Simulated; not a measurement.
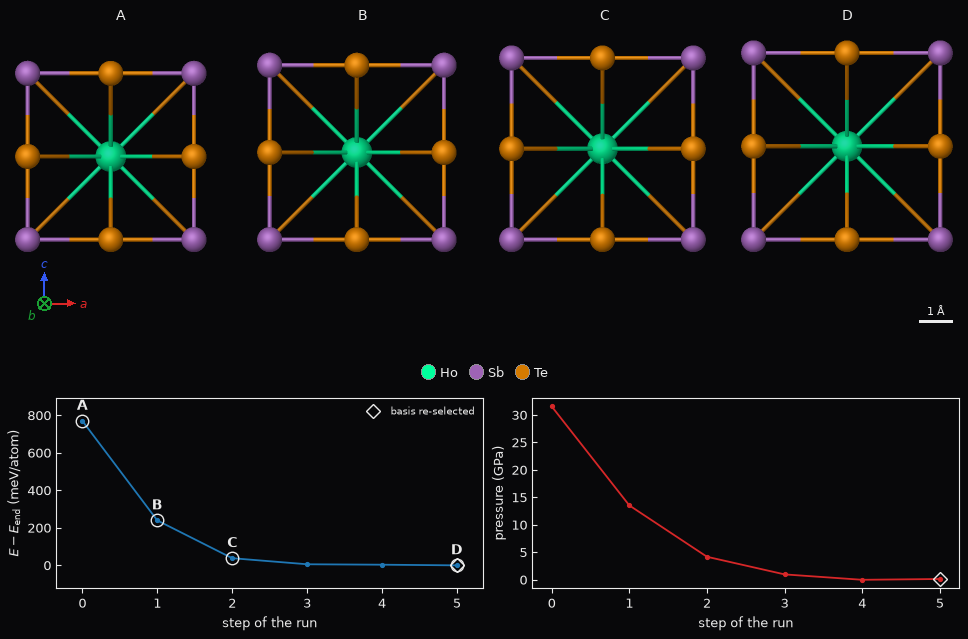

Frames of a relaxation of solid HoSbTe₃ (a generated structure, set up in Pm-3m) (coarse preliminary run), marked on the history of the run. Style: ball-and-stick. Shown: the cell of the calculation, along the b axis.

The calculation used an electronic-structure code, DFT PBE, scalar-relativistic, plane waves, PAW; 4f electrons in the core of a trivalent norm-conserving potential. Settings: plane-wave cutoff 690 eV; k-point mesh 4 × 4 × 4; occupations gaussian; smearing width 0.1 eV; no spin polarisation; cell and atoms relaxed; force threshold 0.04 eV/Å; at most 70 steps.

Q: Describe the path.

A: No atom moves by more than 0.005 Å relative to the cell. Cell: a = b = c 5.044 → 5.662 Å (+12.3 %). Volume +41.4 %. Near-neighbour distances that change, for instance: Te–Te 3.567 → 4.004 Å, Ho–Te 3.567 → 4.004 Å, Sb–Te 2.522 → 2.831 Å. The space group stays Pm-3m (No. 221). The energy falls by 771 meV per atom in 4 accepted moves (5 points after the start). All forces vanish by symmetry, so only the cell relaxes. The pressure goes from 31.57 to 0.15 GPa. At 1 point the geometry stayed and the basis and grid were re-selected for the new cell (energy shift of 3.4 meV per atom at most each time). The run took 110 s on 1 thread of Intel(R) Xeon(R) Processor @ 2.50GHz (Skylake/Cascade Lake) (shared host), peak memory 0.59 GiB. From step 0 to 1: volume +15.3 %, energy −531 meV per atom. From step 1 to 2: volume +13.0 %, energy −201 meV per atom. From step 2 to 5: volume +8.5 %, energy −38.2 meV per atom.

| step | E − E(0), meV/atom | pressure, GPa | volume, Å³/atom | note |
| --- | --- | --- | --- | --- |
| 0 | 0.00 | 31.57 | 25.664 |  |
| 1 | -531.07 | 13.54 | 29.603 |  |
| 2 | -732.50 | 4.20 | 33.447 |  |
| 3 | -764.86 | 0.99 | 35.515 |  |
| 4 | -767.23 | 0.00 | 36.301 |  |
| 5 | -770.67 | 0.15 | 36.301 | same geometry, new basis |
